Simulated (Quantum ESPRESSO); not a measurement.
# Core-hole calculation of the K K edge in KCaCl3 (Cm)

What does one-electron theory with a core hole give for the K K edge of KCaCl3 (Cm)?

Method: X-ray absorption near-edge structure, plane-wave PAW LDA, one-electron final states by a Lanczos continued fraction, in Quantum ESPRESSO 7.5.

**1. Set-up**

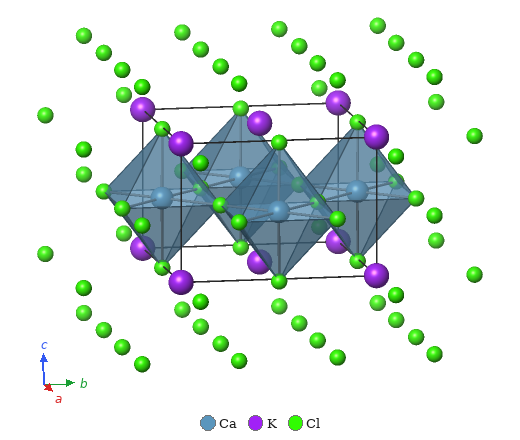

Start, viewed slightly off an axis; calcium blue, potassium purple, chlorine green. This picture shows the conventional cell, with its axes. Some periodic images of atoms are drawn too.

As a file:

```cif
data_structure
_symmetry_space_group_name_H-M 'Cm'
_symmetry_Int_Tables_number 8
_cell_length_a 7.6457
_cell_length_b 7.6486
_cell_length_c 5.4065
_cell_angle_alpha 90.000
_cell_angle_beta 90.006
_cell_angle_gamma 90.000
_cell_volume 316.17
loop_
_atom_site_label
_atom_site_type_symbol
_atom_site_symmetry_multiplicity
_atom_site_Wyckoff_symbol
_atom_site_fract_x
_atom_site_fract_y
_atom_site_fract_z
_atom_site_occupancy
Ca1 Ca 2 a 0.49789 0.00000 0.48521 1
K1 K 2 a 0.99805 0.00000 0.99999 1
Cl1 Cl 4 b 0.74747 0.74805 0.48278 1
Cl2 Cl 2 a 0.50729 0.00000 0.98514 1
```

**2. The field without a hole**

The ground state comes first: it tells whether the system has a gap, which decides how the excited electron is treated.

Contents of scf.in:

```
&control
   calculation='scf', prefix='x', pseudo_dir='../pp', outdir='tmp', tprnfor=.true.
/
&system
   ibrav=0, nat=5, ntyp=3, nbnd=24
   ecutwfc=46, ecutrho=310
   occupations='smearing', smearing='mv', degauss=0.015
/
&electrons
   conv_thr=5.0e-08, electron_maxstep=120
   mixing_beta=0.5
/
ATOMIC_SPECIES
Ca 1.0 Ca.lda-spn-kjpaw.UPF
K3 1.0 K.lda-spn-kjpaw.UPF
Cl 1.0 Cl.lda-nl-kjpaw.UPF
CELL_PARAMETERS angstrom
  3.82286500 -3.82431400 0.00000000
  3.82286500 3.82431400 0.00000000
  -0.00052800 0.00000000 5.40651700
ATOMIC_POSITIONS crystal
Ca   0.49789400 0.49789400 0.48521300
K3   0.99804700 0.99804700 0.99998500
Cl   0.99942100 0.49552300 0.48277600
Cl   0.50728900 0.50728900 0.98514100
Cl   0.49552300 0.99942100 0.48277600
K_POINTS automatic
5 5 5 0 0 0
```

Contents of Ca.lda-spn-kjpaw.ld1.in:

```
&input
   title='Ca', zed=20., rel=1, iswitch=3, dft='PZ',
   config='[Ar] 4s2 4p0 3d-1'
/
&inputp
   file_pseudopw='Ca.lda-spn-kjpaw.UPF', author='',
   lpaw=.true.,
   pseudotype=3,
   lloc=-1,
   rcloc=1.5,
   which_augfun='PSQ',
   rmatch_augfun_nc=.true.,
   nlcc=.true.,
   new_core_ps=.true.,
   rcore=1.0,
   tm=.true.,
   lgipaw_reconstruction=.true., use_paw_as_gipaw=.true.
/
6
3S  1  0  2.00  0.00  1.20  1.30  0.0
4S  2  0  2.00  0.00  1.20  1.30  0.0
3P  2  1  6.00  0.00  1.40  1.60  0.0
4P  3  1  0.00  0.00  1.40  1.60  0.0
3D  3  2  0.00  0.05  1.20  1.70  0.0
3D  3  2  0.00  1.00  1.20  1.70  0.0
```

Contents of K.lda-spn-kjpaw.ld1.in:

```
&input
   title='K', zed=19., rel=1, iswitch=3, dft='PZ',
   config='[Ar] 4s1 4p0 3d-1'
/
&inputp
   file_pseudopw='K.lda-spn-kjpaw.UPF', author='',
   lpaw=.true.,
   pseudotype=3,
   lloc=-1,
   rcloc=1.5,
   which_augfun='PSQ',
   rmatch_augfun_nc=.true.,
   nlcc=.true.,
   new_core_ps=.true.,
   rcore=1.0,
   tm=.true.,
   lgipaw_reconstruction=.true., use_paw_as_gipaw=.true.
/
6
3S  1  0  2.00  0.00  1.20  1.30  0.0
4S  2  0  1.00  0.00  1.20  1.30  0.0
3P  2  1  6.00  0.00  1.40  1.60  0.0
4P  3  1  0.00  0.00  1.40  1.60  0.0
3D  3  2  0.00  0.05  1.20  1.70  0.0
3D  3  2  0.00  1.00  1.20  1.70  0.0
```

Contents of Cl.lda-nl-kjpaw.ld1.in:

```
&input
   title='Cl', zed=17., rel=1, iswitch=3, dft='PZ',
   config='[Ne] 3s2 3p5 3d-1'
/
&inputp
   file_pseudopw='Cl.lda-nl-kjpaw.UPF', author='',
   lpaw=.true.,
   pseudotype=3,
   lloc=2,
   which_augfun='PSQ',
   rmatch_augfun_nc=.true.,
   nlcc=.true.,
   new_core_ps=.true.,
   rcore=1.3,
   tm=.true.,
   lgipaw_reconstruction=.true., use_paw_as_gipaw=.true.
/
5
3S  1  0  2.00  0.00  1.20  1.30  0.0
3S  1  0  0.00  6.20  1.20  1.30  0.0
3P  2  1  5.00  0.00  1.30  1.60  0.0
3P  2  1  0.00  3.20  1.30  1.60  0.0
3D  3  2  0.00  1.50  1.10  1.10  0.0
```

Run with:

```
> OMP_NUM_THREADS=1 mpirun --oversubscribe --bind-to none -np 4 pw.x -nk 4 -in scf.in > scf.out
```

Output:

```text
     [... banner and references ...]
using ibrav=0 with symmetry is DISCOURAGED, use correct ibrav instead

     G-vector sticks info
     --------------------

     Using Slab Decomposition

     bravais-lattice index     =            0
     lattice parameter (alat)  =      10.2185  a.u.
     unit-cell volume          =    1066.8090 (a.u.)^3
     number of atoms/cell      =            5
     number of atomic types    =            3
     number of electrons       =        40.00
     number of Kohn-Sham states=           24
     kinetic-energy cutoff     =      46.0000  Ry
     charge density cutoff     =     310.0000  Ry
     scf convergence threshold =      5.0E-08
     mixing beta               =       0.5000
     number of iterations used =            8  plain     mixing
     Exchange-correlation= SLA  PZ   NOGX NOGC
                           (   1   1   0   0   0   0   0)

     celldm(1)=  10.218453  celldm(2)=   0.000000  celldm(3)=   0.000000
     celldm(4)=   0.000000  celldm(5)=   0.000000  celldm(6)=   0.000000

     crystal axes: (cart. coord. in units of alat)
               a(1) = (   0.706973  -0.707241   0.000000 )
               a(2) = (   0.706973   0.707241   0.000000 )
               a(3) = (  -0.000098   0.000000   0.999842 )

     reciprocal axes: (cart. coord. in units 2 pi/alat)
               b(1) = (  0.707241 -0.706973  0.000069 )
               b(2) = (  0.707241  0.706973  0.000069 )
               b(3) = ( -0.000000  0.000000  1.000158 )

     PseudoPot. #1 for Ca:     Pseudo is Projector augmented-wave + core cor, Zval = 10.0

     ../pp/K.lda-spn-kjpaw.UPF
     Pseudo is Projector augmented-wave + core cor, Zval =  9.0
     Shape of augmentation charge: PSQ
     Using radial grid of 1165 points,  6 beta functions with:
                l(1) =   0
                l(2) =   0
                l(3) =   1
                l(4) =   1
                l(5) =   2
                l(6) =   2
     Q(r) pseudized with 0 coefficients

     PseudoPot. #3 for Cl:     Pseudo is Projector augmented-wave + core cor, Zval =  7.0

     atomic species   valence    mass     pseudopotential
     Ca               10.00     1.00000     Ca( 1.00)
     K3                9.00     1.00000     K ( 1.00)
     Cl                7.00     1.00000     Cl( 1.00)

      2 Sym. Ops. (no inversion) found

   Cartesian axes

     site n.     atom                  positions (alat units)
         1        Ca     tau(   1) = (   0.7039476   0.0000000   0.4851363  )
         2        K3     tau(   2) = (   1.4110865   0.0000000   0.9998268  )
         3        Cl     tau(   3) = (   1.0568376  -0.3563772   0.4826996  )
         4        Cl     tau(   4) = (   0.7171828   0.0000000   0.9849852  )
         5        Cl     tau(   5) = (   1.0568376   0.3563772   0.4826996  )

     number of k points=    39  Marzari-Vanderbilt smearing, width (Ry)=  0.0150
                       cart. coord. in units 2pi/alat
        k(    1) = (   0.0000000   0.0000000   0.0000000), wk =   0.0160000
        k(    2) = (   0.0000000   0.0000000   0.2000316), wk =   0.0320000
        k(    3) = (   0.0000000   0.0000000   0.4000633), wk =   0.0320000
        k(    4) = (   0.1414482   0.1413946   0.0000138), wk =   0.0640000
        k(    5) = (   0.1414482   0.1413946   0.2000455), wk =   0.0640000
[...]
k(   37) = (   0.0000000  -0.5655783   0.0000000), wk =   0.0320000
        k(   38) = (   0.0000000  -0.5655783   0.2000316), wk =   0.0640000
        k(   39) = (  -0.0000000  -0.5655783   0.4000633), wk =   0.0640000

     Dense  grid:    98313 G-vectors     FFT dimensions: (  60,  60,  60)

     Smooth grid:    45025 G-vectors     FFT dimensions: (  45,  45,  45)

     Initial potential from superposition of free atoms

     starting charge      39.9802, renormalised to      40.0000
     Starting wfcs are   28 randomized atomic wfcs
[...]
-10.8144 -10.8144 -10.8137  -0.7889  -0.7881  -0.7870   0.3435   0.3444
     0.3448   0.5681   0.5702   0.5712   5.1999   6.2651   6.2673   6.2735

          k = 0.0000 0.0000 0.2000 (  5608 PWs)   bands (ev):

   -36.9001 -27.1691 -18.2123 -18.1999 -18.1997 -11.8905 -11.5669 -11.5570
   -10.8140 -10.8137 -10.8042  -0.8647  -0.7347  -0.7336   0.2380   0.2458
[...]
k = 0.0000 0.0000 0.4001 (  5606 PWs)   bands (ev):

[...]
k = 0.1414 0.1414 0.0000 (  5612 PWs)   bands (ev):

[...]
k = 0.1414 0.1414 0.2000 (  5614 PWs)   bands (ev):

[...]
k = 0.1414 0.1414-0.4000 (  5607 PWs)   bands (ev):

[...]
k = 0.1414 0.1414-0.2000 (  5615 PWs)   bands (ev):

[...]
k = 0.2829 0.2828-0.4000 (  5618 PWs)   bands (ev):

[...]
k = 0.2829 0.2828-0.2000 (  5607 PWs)   bands (ev):

[...]
k = 0.2829-0.0000 0.0000 (  5615 PWs)   bands (ev):

[...]
k = 0.2829-0.0000 0.2001 (  5617 PWs)   bands (ev):

[...]
k = 0.2829-0.0000 0.4001 (  5617 PWs)   bands (ev):

[...]
k = 0.2829-0.0000-0.4000 (  5617 PWs)   bands (ev):

[...]
k = 0.2829-0.0000-0.2000 (  5617 PWs)   bands (ev):

[...]
k = 0.4243 0.1414 0.0000 (  5607 PWs)   bands (ev):

[...]
k = 0.4243 0.1414 0.2001 (  5621 PWs)   bands (ev):

[...]
k = 0.4243 0.1414 0.4001 (  5622 PWs)   bands (ev):

[...]
k = 0.4243 0.1414-0.4000 (  5622 PWs)   bands (ev):

[...]
k = 0.4243 0.1414-0.2000 (  5619 PWs)   bands (ev):

[...]
k =-0.1414-0.4242-0.0000 (  5607 PWs)   bands (ev):

[...]
k =-0.1414-0.4242 0.2000 (  5620 PWs)   bands (ev):

[...]
k =-0.1414-0.4242 0.4000 (  5622 PWs)   bands (ev):

[...]
k =-0.1414-0.4242-0.4001 (  5622 PWs)   bands (ev):

[...]
k =-0.1414-0.4242-0.2000 (  5621 PWs)   bands (ev):

[...]
k = 0.0000-0.2828 0.0000 (  5618 PWs)   bands (ev):

[...]
k = 0.0000-0.2828 0.2000 (  5617 PWs)   bands (ev):

[...]
k = 0.5658-0.0000 0.4001 (  5657 PWs)   bands (ev):

[...]
k = 0.5658-0.0000-0.4000 (  5657 PWs)   bands (ev):

[...]
k = 0.5658-0.0000-0.2000 (  5622 PWs)   bands (ev):

[...]
k = 0.0000-0.5656 0.0000 (  5618 PWs)   bands (ev):

[...]
k = 0.0000-0.5656 0.2000 (  5622 PWs)   bands (ev):

[...]
k =-0.0000-0.5656 0.4001 (  5653 PWs)   bands (ev):

   -36.8997 -27.1687 -18.2325 -18.2323 -18.2317 -11.5644 -11.5273 -11.5179
   -10.8197 -10.8174 -10.8119  -1.7014  -0.7448  -0.7113  -0.7021  -0.5338
    -0.4998   0.7690   0.7745   0.8084   7.0131   7.5435   7.7936   7.8354

     the Fermi energy is     3.7746 ev

!    total energy              =    -470.77230706 Ry
     total all-electron energy =     -5320.726602 Ry
     estimated scf accuracy    <          8.3E-10 Ry
     smearing contrib. (-TS)   =      -0.00000000 Ry
     internal energy E=F+TS    =    -470.77230706 Ry

     The total energy is F=E-TS. E is the sum of the following terms:
     one-electron contribution =     -87.17706452 Ry
     hartree contribution      =      56.99848287 Ry
     xc contribution           =     -43.54248871 Ry
     ewald contribution        =    -147.42979190 Ry
     one-center paw contrib.   =    -249.62144479 Ry

     convergence has been achieved in   9 iterations

     Forces acting on atoms (cartesian axes, Ry/au):

     atom    1 type  1   force =     0.00190836   -0.00000000    0.00034554
     atom    2 type  2   force =    -0.00064449   -0.00000000    0.00145537
     atom    3 type  3   force =    -0.00040265    0.00045595   -0.00087057
     atom    4 type  3   force =    -0.00045857    0.00000000   -0.00005977
     atom    5 type  3   force =    -0.00040265   -0.00045595   -0.00087057

     Total force =     0.002960     Total SCF correction =     0.000004

     XML data file, charge density, pseudopotentials, collected wavefunctions

=------------------------------------------------------------------------------=
   JOB DONE.
=------------------------------------------------------------------------------=
```

Wall time 58 s (4 MPI ranks of Intel Xeon Platinum 8259CL at 2.50GHz (Skylake/Cascade Lake), shared host); peak memory 0.21 GiB.

Absorbing atoms carry a label of their own (element plus a letter or digit), as the spectrum program needs them as separate species.

The mesh shows a gap of 4.39 eV, so the hole is first treated in a charged cell, without the excited electron.

**3. Spectrum without a core hole, K atom 2**

Without a hole the spectrum is the empty density of states of the right symmetry on the absorber, weighted by matrix elements. It needs only the small cell and serves as the baseline.

The absorber has 7 Cl at 3.75 to 3.83 Å and 5 Cl at 3.88 to 3.89 Å (distorted cuboctahedral, site symmetry m).

Contents of xspectra.in:

```
&input_xspectra
   calculation='xanes_dipole', edge='K'
   prefix='x', outdir='tmp', xiabs=2, xe0=3.0054
   xonly_plot=.false., x_save_file='xanes.sav'
   xniter=3000, xcheck_conv=20, xerror=0.005
   xcoordcrys=.false., xepsilon(1)=1, xepsilon(2)=0, xepsilon(3)=0
/
&plot
   xnepoint=413, xemin=-10, xemax=45, terminator=.true., cut_occ_states=.true.
   xgamma=0.4
/
&pseudos
   filecore='../K.wfc'
/
&cut_occ
   cut_desmooth=0.1, cut_stepl=0.05, cut_stepu=0.05, cut_ierror=1e-5
/
4 4 4 0 0 0
```

Run with:

```
> OMP_NUM_THREADS=1 mpirun --oversubscribe --bind-to none -np 4 xspectra.x -nk 4 -in xspectra.in > xspectra.out
```

Output:

```text
     [... banner and references ...]
Reading input_file

     calculation: xanes_dipole

     xepsilon  [cartesian coordinates]:   1.000000   0.000000   0.000000

     xonly_plot: FALSE
        => complete calculation: Lanczos + spectrum plot

     filecore (core-wavefunction file): ../K.wfc

     main plot parameters:
        cut_occ_states: TRUE
        gamma_mode:  constant
        -> using xgamma [eV]:  0.40
        xemin [eV]: -10.00
        xemax [eV]:  45.00
        xnepoint:  413
        xe0 [eV]:   3.005400 (energy zero read in input file)

[...]
Results of STEP 1 successfully written in x_save_file
     x_save_file name:
     ->  xanes.sav
     x_save_file version:  2

     ... End STEP 1 ...

     ... Begin STEP 2 ...

     The spectrum is calculated using the following parameters:
        xe0 [eV]:    3.0054
        the occupied states are elimintate from the spectrum
        xemin [eV]: -10.00
        xemax [eV]:  45.00
        xnepoint:  413
        constant broadening parameter [eV]:    0.400
        Core level energy [eV]:  -3608.
         (from electron binding energy of neutral atoms in X-ray data booklet)

     Cross-section successfully written in xanes.dat

     ... End STEP 2 ...

                                END JOB XSpectra
```

Run time: 2 min. Hardware: 4 MPI ranks; peak memory 0.16 GiB; 7.9 min of CPU time.

The K K spectrum, K atom 2, no core hole (energy from the lowest empty level; intensity scaled to a mean of 1 over the first 20 eV; the points at xe0, where the cut of filled states can leave a spike, are interpolated; polarised curves are means over the symmetry-equivalent atoms):

| E (eV) | isotropic | ε ∥ x | ε ∥ z |
| --- | --- | --- | --- |
| -2.0 | 0.04 | 0.04 | 0.04 |
| -0.5 | 0.06 | 0.06 | 0.06 |
| 1.0 | 0.21 | 0.21 | 0.21 |
| 2.5 | 0.68 | 0.68 | 0.68 |
| 4.0 | 1.32 | 1.32 | 1.32 |
| 5.5 | 2.76 | 2.76 | 2.76 |
| 7.0 | 0.57 | 0.57 | 0.56 |
| 8.5 | 0.36 | 0.36 | 0.36 |
| 10.0 | 0.51 | 0.51 | 0.52 |
| 11.5 | 1.02 | 1.01 | 1.03 |
| 13.0 | 1.18 | 1.18 | 1.19 |
| 14.5 | 1.27 | 1.26 | 1.27 |
| 16.0 | 1.66 | 1.66 | 1.66 |
| 17.5 | 0.83 | 0.83 | 0.82 |
| 19.0 | 0.79 | 0.80 | 0.79 |
| 20.5 | 0.84 | 0.84 | 0.84 |
| 22.0 | 1.01 | 1.01 | 1.01 |
| 23.5 | 0.83 | 0.82 | 0.84 |
| 25.0 | 1.28 | 1.26 | 1.29 |
| 26.5 | 1.21 | 1.21 | 1.21 |
| 28.0 | 1.61 | 1.61 | 1.61 |
| 29.5 | 0.82 | 0.83 | 0.81 |
| 31.0 | 0.83 | 0.84 | 0.84 |

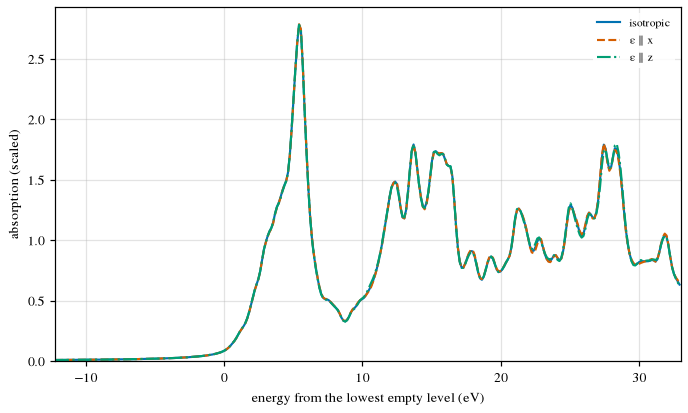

The K K edge, K atom 2, no core hole: main maxima at 5.4, 13.7 and 27.5 eV.

Main maxima below 30 eV (height): 5.4 eV (2.78), 12.4 eV (1.48), 13.7 eV (1.79), 15.3 eV (1.74), 27.5 eV (1.79) and 28.3 eV (1.76). A K edge sees empty p states on the absorber.

**4. Another broadening**

The final state's lifetime shortens with energy, so measured features broaden above the edge; the saved Lanczos coefficients are redrawn with a width that grows.

Contents of xspectra_plot.in:

```
&input_xspectra
   calculation='xanes_dipole', edge='K'
   prefix='x', outdir='tmp', xiabs=2, xe0=3.0054
   xonly_plot=.true., x_save_file='xanes.sav'
   xniter=3000, xcheck_conv=20, xerror=0.005
   xcoordcrys=.false., xepsilon(1)=1, xepsilon(2)=0, xepsilon(3)=0
/
&plot
   xnepoint=413, xemin=-10, xemax=45, terminator=.true., cut_occ_states=.true.
   gamma_mode='variable', gamma_energy(1)=4, gamma_energy(2)=25, gamma_value(1)=0.37, gamma_value(2)=2.5
/
&pseudos
   filecore='../K.wfc'
/
&cut_occ
   cut_desmooth=0.1, cut_stepl=0.05, cut_stepu=0.05, cut_ierror=1e-5
/
4 4 4 0 0 0
```

Run with:

```
> OMP_NUM_THREADS=1 xspectra.x -in xspectra_plot.in > xspectra_plot.out
```

Output:

```text
     [... banner and references ...]
Reading input_file
     -------------------------------------------------------------------------

     calculation: xanes_dipole

     xonly_plot: TRUE
        => only the spectrum plot

     main plot parameters:
        cut_occ_states: TRUE
        gamma_mode:  variable
        -> first, constant up to point ( 4.00, 0.37) [eV]
        -> then, linear up to point (25.00, 2.50) [eV]
        -> finally, constant up to xemax
        xemin [eV]: -10.00
        xemax [eV]:  45.00
        xnepoint:  413
[...]
xemin [eV]: -10.00
        xemax [eV]:  45.00
        xnepoint:  413
        energy-dependent broadening parameter:
         -> first, constant up to point ( 4.00, 0.37) [eV]
         -> then, linear up to point (25.00, 2.50) [eV]
         -> finally, constant up to xemax
        Core level energy [eV]:  -3608.
         (from electron binding energy of neutral atoms in X-ray data booklet)

     Cross-section successfully written in xanes.dat

     -------------------------------------------------------------------------
                                END JOB XSpectra
     -------------------------------------------------------------------------
[key lines of the parts left out:]
Fermi level [eV]:   0.8110
```

The job ended after 5.4 s (1 MPI rank; peak memory 0.05 GiB).

With a Lorentzian half width 0.37 eV up to 4 eV, rising linearly to 2.5 eV at 25 eV (counted from xe0, 2.2 eV below the zero used here), the maxima are 5.3 eV (2.07), 14.8 eV (1.33) and 27.5 eV (1.15).

**5. Cell without a hole, the energy reference**

The photon energy needs a difference of total energies, so the cell and mesh of the coming hole run are first run without a hole.

Contents of scf.in:

```
&control
   calculation='scf', prefix='x', pseudo_dir='../pp', outdir='tmp', tprnfor=.true.
/
&system
   ibrav=0, nat=5, ntyp=3, nbnd=24
   ecutwfc=46, ecutrho=310
   occupations='fixed'
/
&electrons
   conv_thr=5.0e-08, electron_maxstep=120
   mixing_beta=0.5
/
ATOMIC_SPECIES
Ca 1.0 Ca.lda-spn-kjpaw.UPF
K 1.0 K.lda-spn-kjpaw.UPF
Cl 1.0 Cl.lda-nl-kjpaw.UPF
CELL_PARAMETERS angstrom
  -0.00052800 0.00000000 5.40651700
  3.82286500 -3.82431400 0.00000000
  3.82286500 3.82431400 0.00000000
ATOMIC_POSITIONS crystal
Ca   0.48521300 0.49789400 0.49789400
K    0.99998500 0.99804700 0.99804700
Cl   0.48277600 0.99942100 0.49552300
Cl   0.98514100 0.50728900 0.50728900
Cl   0.48277600 0.49552300 0.99942100
K_POINTS automatic
4 4 4 0 0 0
```

Run with:

```
> OMP_NUM_THREADS=1 mpirun --oversubscribe --bind-to none -np 4 pw.x -nk 4 -in scf.in > scf.out
```

Output:

```text
     [... banner and references ...]
[banner, memory and clock lines left out]
using ibrav=0 with symmetry is DISCOURAGED, use correct ibrav instead

     G-vector sticks info

     bravais-lattice index     =            0
     lattice parameter (alat)  =      10.2168  a.u.
     unit-cell volume          =    1066.8090 (a.u.)^3
     number of atoms/cell      =            5
     number of atomic types    =            3
     number of electrons       =        40.00
[...]
Forces acting on atoms (cartesian axes, Ry/au):

     atom    1 type  1   force =     0.00190785   -0.00000000    0.00035036
     atom    2 type  2   force =    -0.00064715   -0.00000000    0.00145291
     atom    3 type  3   force =    -0.00040487    0.00045789   -0.00087083
     atom    4 type  3   force =    -0.00045096    0.00000000   -0.00006161
     atom    5 type  3   force =    -0.00040487   -0.00045789   -0.00087083

     Total force =     0.002960     Total SCF correction =     0.000027

     XML data file, charge density, pseudopotentials, collected wavefunctions
[key lines of the parts left out:]
!    total energy              =    -470.77229862 Ry
convergence has been achieved in   8 iterations
```

The job ended after 34 s (4 MPI ranks; peak memory 0.2 GiB; 2.2 min of CPU time).

Reference energy: -72392.173 eV with the cores included.

(Continued in part 2 of 4.)

[Banner, clock and machine lines of the logs are left out without a mark of their own.]

[Logs are printed without paths, hosts, clocks, repeated set-up lines and the standing remarks that a program may print on its own settings, such as how far it seeks lower states.]

[Hosts, paths, dates, database ids (printed as entryN), source tags and the programs' standing remarks are cut or masked in the printed files.]

[Lists of maxima count a maximum above −3 eV only where it reaches 4 % of the highest in the window and stands out from its surroundings by 2 % of it (1.5 % where it reaches 55 %); shoulders and weaker maxima are passed over, and of the rest the first, up to two pre-edge ones and the few strongest are named.]
